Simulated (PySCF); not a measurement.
# C₇H₆O₂S: what the fields show

```xyz
16

O    -3.3432    1.3787    0.7897
C    -2.4664    0.5893    0.6633
C    -2.0210   -0.3919   -0.4044
C    -0.9041   -0.7081    0.6148
C     0.4835   -0.3807    0.2058
C     0.9904    0.8370   -0.1359
C     2.3548    0.7795   -0.4925
C     2.8591   -0.4781   -0.4245
S     1.6850   -1.6215    0.0898
O    -1.4697    0.2706    1.5243
H    -1.6909    0.0657   -1.3334
H    -2.7215   -1.1958   -0.6118
H    -0.9586   -1.7065    1.0569
H     0.4120    1.7434   -0.1202
H     2.9296    1.6381   -0.7881
H     3.8535   -0.8106   -0.6454
```

Geometry: GFN2-xTB.

Theory: PBE0/pcSseg-1, SCF density, gas phase, non-relativistic in PySCF 2.14.0.

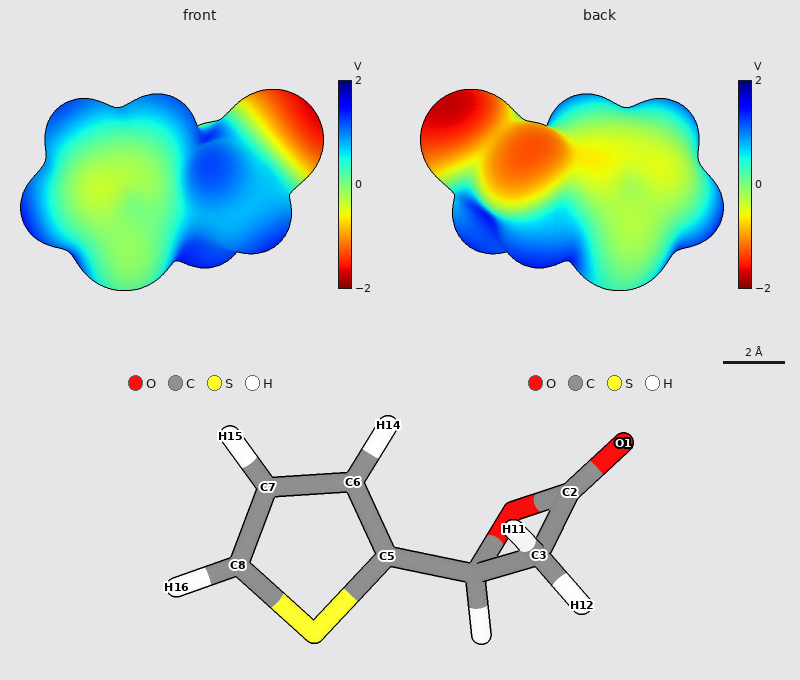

Figure 1. The electrostatic potential painted on the density surface at 0.002 e/bohr³, seen from the front and from behind; red is negative and blue positive. The bare structure is drawn below in the same view.

**Describe the electrostatic potential map.**

The most negative region (about −1.7 V, or −39 kcal/mol for a unit charge) lies over O1, the most positive (about +1.4 V, or +32 kcal/mol for a unit charge) over the C, H and S atoms. O1 is a likely acceptor of a hydrogen bond.

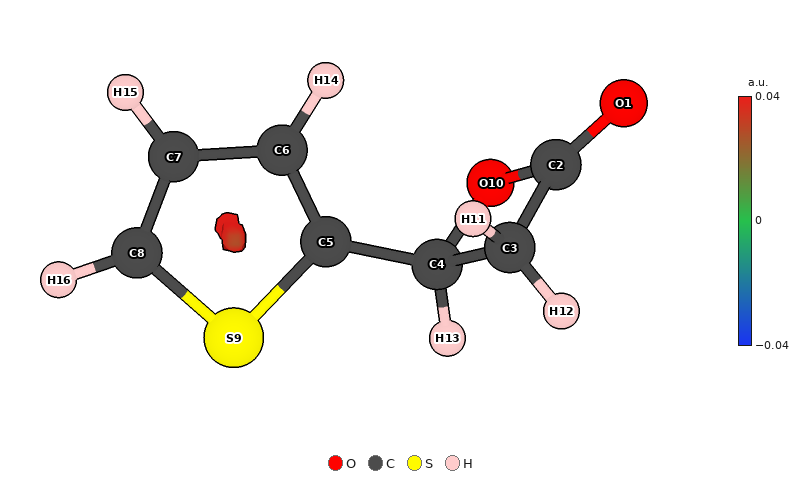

Figure 2. Non-covalent interaction (NCI) plot: the surface where the reduced density gradient is 0.5, for densities under 0.05 a.u., coloured by sign(λ₂)ρ; seen at a tilt.

**Identify the weak interactions.**

Inside the ring or cage of C5, C6, C7, C8 and S9: steric crowding (red).

The PBE0/pcSseg-1 NMR shielding run behind this (16 atoms in its input) needed 2.3 min on one thread of Intel Xeon at 2.5 GHz, with a peak memory of 0.92 GiB. The host was shared with other jobs.
